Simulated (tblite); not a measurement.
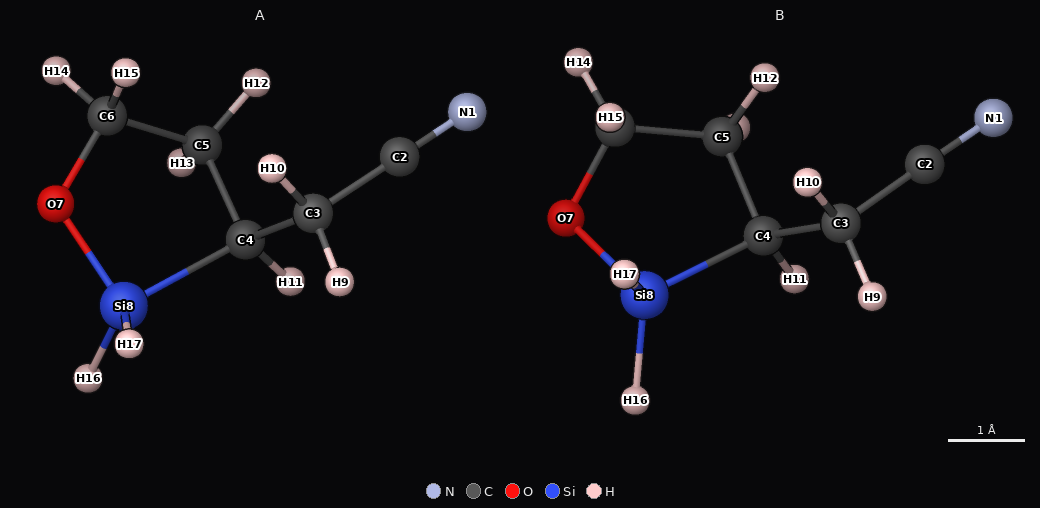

Two geometries of C₅H₉NOSi, drawn at one scale. One is the start of a relaxation, the other its converged end. Style: ball-and-stick. Shown at a tilt.

Computed with GFN2-xTB geometry optimisation, gas phase in tblite. 

Which of the two is the end point?

Answer. Structure A is the relaxed one. After 107 geometry steps the energy has fallen by 0.931 eV. The atom that moves furthest after the best rigid fit is H17 (0.99 Å). By element the largest moves are H 0.99 Å, O 0.86 Å, C 0.29 Å, N 0.29 Å, Si 0.16 Å. Among the contacts that change: O7–Si8 1.739 → 1.630 Å, C4–Si8 1.863 → 1.918 Å, C5–C6 1.487 → 1.530 Å, C3–H10 1.132 → 1.094 Å. Bond angles that change, for instance: C6–O7–Si8 97.6° → 115.3°, C4–C5–H12 105.1° → 112.6°, C6–C5–H13 114.6° → 108.5°. Among other motions, torsion angles change about O7–Si8 by about 45°, C4–Si8 by about 45°, C6–O7 by about 40°.

The GFN2-xTB geometry optimisation behind this (17 atoms in its input) took 1.2 s of wall time on one thread of Arm Neoverse N1, with a peak memory of 0.18 GiB. The host was shared with other jobs.
